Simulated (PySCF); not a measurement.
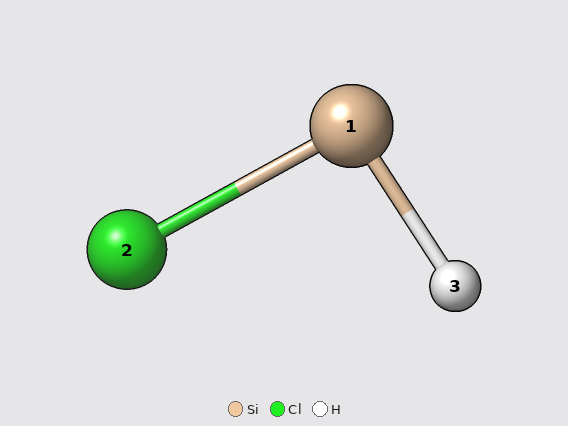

Computed geometry: PBE0-D4/def2-TZVP optimisation. No frequency run is at hand to confirm it as a minimum.

Which atoms are bonded, and how long are the bonds?

```csv
bond,length (Å)
Si1–Cl2,2.077
Si1–H3,1.530
```

A run of the PBE0-D4/def2-TZVP relaxation behind this (3 atoms in its input) took 9.7 s of wall time on 4 threads of Intel Xeon Platinum 8488C. The host was shared with other jobs, which can slow a run.
